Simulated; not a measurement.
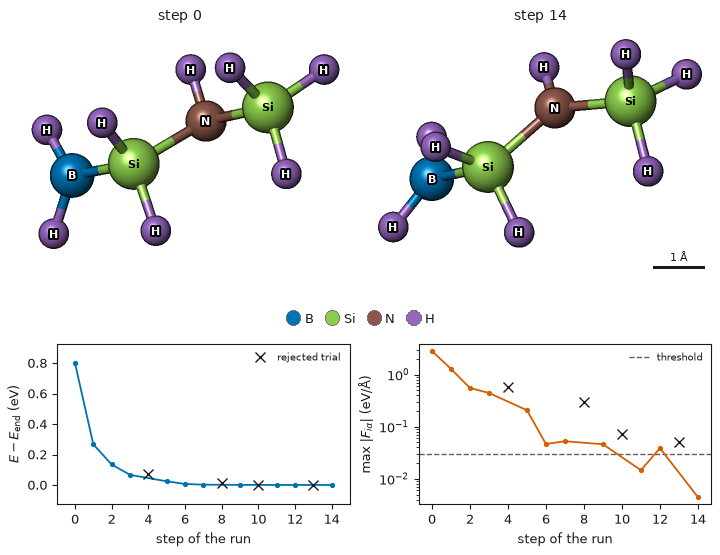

First and last geometry of a relaxation of BSi$_{2}$NH$_{8}$ (coarse preliminary run), with the history of the run. The picture is a ball-and-stick view, seen from a free direction.

The start comes from a force field.

Theory: RKS PBE-D4/def2-SVP. (force threshold 0.03 eV/Å; at most 200 steps)

> Read the history and describe the run.

It converged. Over 10 accepted moves (14 points after the start) the energy falls by 0.799 eV. The largest force component goes from 2.8 to 0.0045 eV/Å. The line search rejected the trial steps at points 4, 8, 10, 13 of the run, counted from 0. The forces were under the threshold at step 11 (counted from 0), but the run went on from there. An H atom moves most after the best rigid fit: 0.77 Å. Largest moves by element: H 0.77 Å, N 0.58 Å, B 0.20 Å, Si 0.14 Å. Some distances before and after: B–Si 1.881 → 2.007 Å, H–Si 1.397 → 1.506 Å, N–Si 1.832 → 1.753 Å, H–N 1.103 → 1.025 Å. Among the angles between lasting bonds that change: Si–N–Si 110.3° → 128.6°, Si–N–H 105.4° → 115.7°, N–Si–H 105.9° → 114.5°. Among other motions, groups turn about B–Si by about 45°.

```tsv
step	E − E(0), eV	largest force component, eV/Å	note
0	0.0000	2.8230	
1	-0.5326	1.2842	
2	-0.6643	0.5534	
3	-0.7322	0.4443	
4	-0.7245	0.5839	rejected
5	-0.7745	0.2067	
6	-0.7919	0.0467	
7	-0.7966	0.0526	
8	-0.7850	0.3035	rejected
9	-0.7981	0.0461	
10	-0.7979	0.0723	rejected
11	-0.7984	0.0146	
12	-0.7985	0.0388	
13	-0.7983	0.0514	rejected
14	-0.7988	0.0045
```

Timing: a run of the calculation behind this (12 atoms in its input) needed 19 s on 4 threads of Arm Neoverse V1. The command was `dft run in.yaml --threads 4 --pin off --events-out ev --progress --plain --max-ram 10444MiB`. The host was shared, so the time is rough. The program was a development build.
